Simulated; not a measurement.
## Geometry relaxation of CFGaN

The run: geometry relaxation of CFGaN, multiplicity 2. Method and program: PBE0/def2-SVP, UKS.

Figures and captions count atoms from 1; the log counts them from 0 in places.

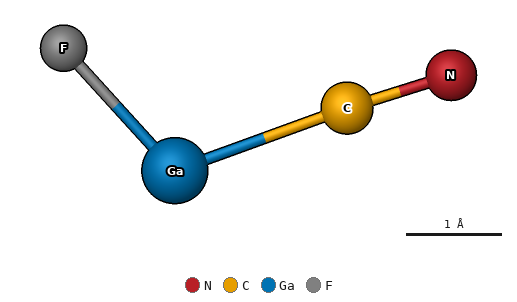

Fig. 1: The starting structure (ball-and-stick view, seen on its broad side). Sticks mark near contacts. Bond lengths as drawn: C–Ga 1.93 Å, C–N 1.15 Å and F–Ga 1.74 Å.

**Input**
```yaml
crystal:
  periodic: [false, false, false]
  atoms:
    - {symbol: "N", position_ang: [1.214000, -1.657200, 1.266000]}
    - {symbol: C, position_ang: [0.641000, -0.864700, 0.656300]}
    - {symbol: Ga, position_ang: [-0.259700, 0.519000, -0.345500]}
    - {symbol: F, position_ang: [-1.724700, -0.053500, -1.092600]}
basis:
  gaussian:
    orbitals: def2-SVP
hamiltonian:
  xc: {name: PBE0}
magnetization:
  spin_polarized: true
  initial_magnetization: 1
relax: {}
```

Run on 1 thread of Arm Neoverse V1, 24 GiB of memory available, shared host.

Launch command:
```bash
dft run input.yaml --threads 1 --pin off --max-ram 3480MiB --events-out events.jsonl --progress --plain --runs-dir runs
```

**The program's output**
```
The last accepted step is kept in runs//last_step.txt (removed where the run ends without a failure and the disk answers)
Functional definition: PBE0
  name "PBE0"
  parameter a = 0.25
  parameter kappa = 0.804
  parameter beta = 0.06672455060314922
  exchange = (1 - a)*pbe_x(kappa = kappa, mu = beta*pi^2/3) + a*exact_x
  correlation = pbe_c(beta = beta)
799 factors; integrals over basis functions are off by at most 3.0e-4 eV
mean field evaluation 1: about -57592.1533 eV, gradient 3.7e1 eV
mean field evaluation 2: about -57568.3053 eV, gradient 8.2e1 eV
mean field evaluation 4: about -57597.7096 eV, gradient 7.3e0 eV
mean field evaluation 8: about -57597.9489 eV, gradient 2.3e-1 eV
mean field evaluation 16: about -57597.9493 eV, gradient 4.0e-4 eV
mean field -57597.94927173 eV, -2116.6855944437 hartree, gradient 3.6e-5 eV, S^2 0.752335; 0 other end points of the search recorded, 0 dependent functions left out
the calculation of the forces begins
reference -57597.94929636 eV, -2116.6855953489 hartree; 27, 26 occupied and 47, 48 virtual orbitals, 799 factors
relax step   1: F+E_penalty+E_count = -57597.94927173 eV  Δ(F+E_penalty+E_count) = +0.000e0 eV  max|allowed force component| = 7.928e-1 eV/Å  Δτ_max = 0.0000 Å  (33 SCF iters, accepted)
these checks for a lower state are left out or cut short: starts, cluster_reference, orbital_swaps, neighbouring_geometries, increment
799 factors; integrals over basis functions are off by at most 3.1e-4 eV
mean field -57597.96658598 eV, -2116.6862307308 hartree, gradient 2.0e-5 eV, S^2 0.752465; 0 other end points of the search recorded, 0 dependent functions left out
the calculation of the forces begins
reference -57597.96661071 eV, -2116.6862316394 hartree; 27, 26 occupied and 47, 48 virtual orbitals, 799 factors
relax step   2: F+E_penalty+E_count = -57597.96658598 eV  Δ(F+E_penalty+E_count) = -1.731e-2 eV  max|allowed force component| = 2.710e-1 eV/Å  Δτ_max = 0.0437 Å  (37 SCF iters, accepted)
these checks for a lower state are left out or cut short: starts, cluster_reference, orbital_swaps, neighbouring_geometries, increment
799 factors; integrals over basis functions are off by at most 3.1e-4 eV
mean field evaluation 32: about -57597.9690 eV, gradient 4.5e-4 eV
mean field -57597.96904514 eV, -2116.6863211032 hartree, gradient 1.9e-5 eV, S^2 0.752540; 0 other end points of the search recorded, 0 dependent functions left out
the calculation of the forces begins
reference -57597.96906990 eV, -2116.6863220133 hartree; 27, 26 occupied and 47, 48 virtual orbitals, 799 factors
relax step   3: F+E_penalty+E_count = -57597.96904514 eV  Δ(F+E_penalty+E_count) = -2.459e-3 eV  max|allowed force component| = 5.173e-2 eV/Å  Δτ_max = 0.0174 Å  (39 SCF iters, accepted)
these checks for a lower state are left out or cut short: starts, cluster_reference, orbital_swaps, neighbouring_geometries, increment
799 factors; integrals over basis functions are off by at most 3.1e-4 eV
mean field -57597.96928436 eV, -2116.6863298945 hartree, gradient 2.2e-5 eV, S^2 0.752545; 0 other end points of the search recorded, 0 dependent functions left out
the calculation of the forces begins
reference -57597.96930913 eV, -2116.6863308049 hartree; 27, 26 occupied and 47, 48 virtual orbitals, 799 factors
relax step   4: F+E_penalty+E_count = -57597.96928436 eV  Δ(F+E_penalty+E_count) = -2.392e-4 eV  max|allowed force component| = 2.768e-2 eV/Å  Δτ_max = 0.0038 Å  (32 SCF iters, accepted)
these checks for a lower state are left out or cut short: starts, cluster_reference, orbital_swaps, neighbouring_geometries, increment
799 factors; integrals over basis functions are off by at most 3.1e-4 eV
mean field -57597.96974216 eV, -2116.6863467181 hartree, gradient 1.4e-5 eV, S^2 0.752524; 0 other end points of the search recorded, 0 dependent functions left out
the calculation of the forces begins
reference -57597.96976696 eV, -2116.6863476295 hartree; 27, 26 occupied and 47, 48 virtual orbitals, 799 factors
relax step   5: F+E_penalty+E_count = -57597.96974216 eV  Δ(F+E_penalty+E_count) = -4.578e-4 eV  max|allowed force component| = 1.662e-2 eV/Å  Δτ_max = 0.0151 Å  (39 SCF iters, accepted)
these checks for a lower state are left out or cut short: starts, cluster_reference, orbital_swaps, neighbouring_geometries, increment
799 factors; integrals over basis functions are off by at most 3.1e-4 eV
mean field -57597.96975449 eV, -2116.6863471714 hartree, gradient 2.0e-5 eV, S^2 0.752526; 0 other end points of the search recorded, 0 dependent functions left out
the calculation of the forces begins
reference -57597.96977930 eV, -2116.6863480831 hartree; 27, 26 occupied and 47, 48 virtual orbitals, 799 factors
relax step   6: F+E_penalty+E_count = -57597.96975449 eV  Δ(F+E_penalty+E_count) = -1.234e-5 eV  max|allowed force component| = 1.779e-3 eV/Å  Δτ_max = 0.0022 Å  (30 SCF iters, accepted)
799 factors; integrals over basis functions are off by at most 3.1e-4 eV
mean field evaluation 64: about -57597.9696 eV, gradient 8.8e-2 eV
```

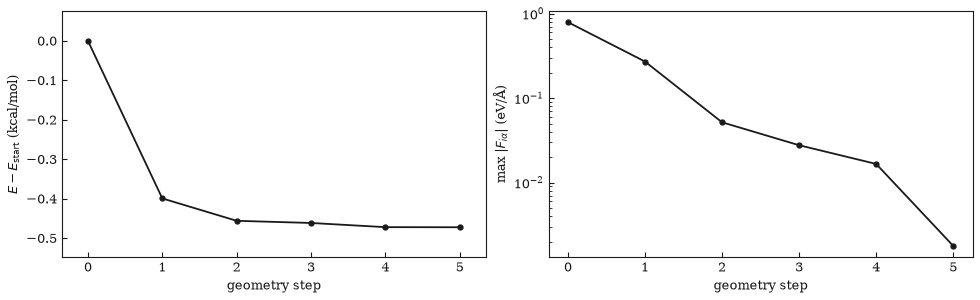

Fig. 2: Progress of the relaxation, step by step (the first geometry is step 0 here and step 1 in the log).

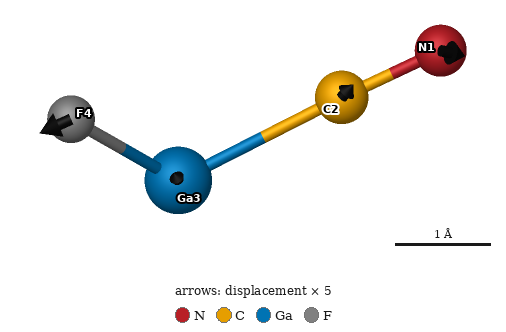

Fig. 3: The starting structure with the displacements as black arrows, magnified 5 times (ball-and-stick view, seen at a tilt). The two geometries are laid on each other by the best rigid fit. Over 5 geometry steps the energy falls by 0.47 kcal/mol. Largest force component: 0.79 eV/Å at the start, 0.0018 eV/Å at the end. The atom that moves furthest after the best rigid fit is F4 (0.073 Å). By element the largest moves are F 0.073 Å, N 0.063 Å, C 0.040 Å, Ga 0.025 Å. Among the contacts that change: C2–Ga3 1.931 → 1.966 Å, Ga3–F4 1.741 → 1.752 Å, N1–C2 1.152 → 1.162 Å. Among the angles that change: N1–C2–Ga3 177.5° → 174.3°, C2–Ga3–F4 112.3° → 114.9°. (Atoms are counted from 1 in the order of the input.)

```
mean field -57597.96975449 eV, -2116.6863471714 hartree, gradient 2.0e-5 eV, S^2 0.752526; 1 other end points of the search recorded, 0 dependent functions left out
the calculation of the forces begins
reference -57597.96977930 eV, -2116.6863480831 hartree; 27, 26 occupied and 47, 48 virtual orbitals, 799 factors
Total energy: -57597.96977930 eV, -2116.6863480831 hartree
Atom 0 at     1.268059    -1.652761     1.298830 Å, force    -0.000980     0.001530    -0.001091 eV/Å
Atom 1 at     0.643107    -0.902225     0.669286 Å, force     0.000498    -0.001779     0.000860 eV/Å
Atom 2 at    -0.277905     0.503175    -0.352042 Å, force    -0.000886     0.000243    -0.000633 eV/Å
Atom 3 at    -1.762662    -0.004589    -1.131875 Å, force     0.001368     0.000006     0.000863 eV/Å
Dipole moment:     0.021220     0.629469    -0.183283 e Å
```

**Trajectory as extended XYZ (Å, eV, eV/Å), 6 frames, from step=1 to step=6**
```
4
Properties=species:S:1:pos:R:3:forces:R:3 step=1 energy=-57597.94927
N     1.2140   -1.6572    1.2660    0.6114  -0.7928   0.6341
C     0.6410   -0.8647    0.6563   -0.3232   0.4269  -0.3377
Ga   -0.2597    0.5190   -0.3455    0.0009   0.4111  -0.1279
F    -1.7247   -0.0535   -1.0926   -0.2891  -0.0452  -0.1686
4
Properties=species:S:1:pos:R:3:forces:R:3 step=2 energy=-57597.96659
N     1.2414   -1.6636    1.2853   -0.0323   0.1025  -0.0523
C     0.6508   -0.8764    0.6661    0.1304  -0.2710   0.1670
Ga   -0.2724    0.5100   -0.3507    0.0080   0.1965  -0.0563
F    -1.7492   -0.0264   -1.1165   -0.1061  -0.0280  -0.0583
4
Properties=species:S:1:pos:R:3:forces:R:3 step=3 energy=-57597.96904
N     1.2532   -1.6641    1.2929    0.0083   0.0365  -0.0061
C     0.6543   -0.8861    0.6714   -0.0215  -0.0517   0.0025
Ga   -0.2776    0.5098   -0.3539    0.0248   0.0222   0.0088
F    -1.7593   -0.0160   -1.1262   -0.0116  -0.0070  -0.0051
4
Properties=species:S:1:pos:R:3:forces:R:3 step=4 energy=-57597.96928
N     1.2560   -1.6624    1.2942    0.0098   0.0246  -0.0014
C     0.6524   -0.8893    0.6712   -0.0277  -0.0226  -0.0105
Ga   -0.2775    0.5098   -0.3539    0.0132  -0.0032   0.0094
F    -1.7602   -0.0144   -1.1272    0.0047   0.0012   0.0026
4
Properties=species:S:1:pos:R:3:forces:R:3 step=5 energy=-57597.96974
N     1.2664   -1.6532    1.2979    0.0079  -0.0080   0.0075
C     0.6432   -0.9010    0.6689   -0.0020   0.0016  -0.0018
Ga   -0.2771    0.5042   -0.3519   -0.0166   0.0004  -0.0106
F    -1.7619   -0.0064   -1.1308    0.0107   0.0060   0.0049
4
Properties=species:S:1:pos:R:3:forces:R:3 step=6 energy=-57597.96975
N     1.2681   -1.6528    1.2988   -0.0010   0.0015  -0.0011
C     0.6431   -0.9022    0.6693    0.0005  -0.0018   0.0009
Ga   -0.2779    0.5032   -0.3520   -0.0009   0.0002  -0.0006
F    -1.7627   -0.0046   -1.1319    0.0014   0.0000   0.0009
```

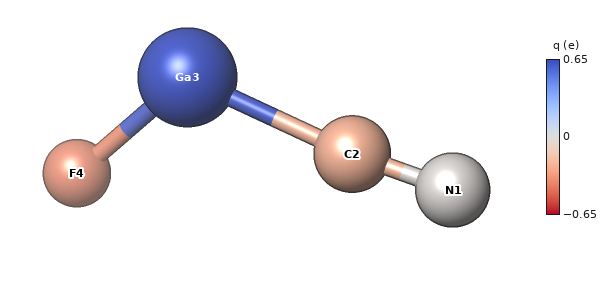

Fig. 4: Mulliken charges, as the colour of each atom (ball-and-stick view, seen at an oblique angle; atoms are numbered from 1 in the order of the input). By element: N −0.01, C −0.22, Ga +0.62 and F −0.38 e.

**Summary**

```csv
quantity,value
outcome,converged
total energy,−2116.686348 hartree
basis functions,74
largest force,0.002 eV/Å
⟨S²⟩,0.753
SCF solution under orbital rotations,stable
dipole moment,3.15 D
wall time,33 s
peak memory,0.2 GiB
```
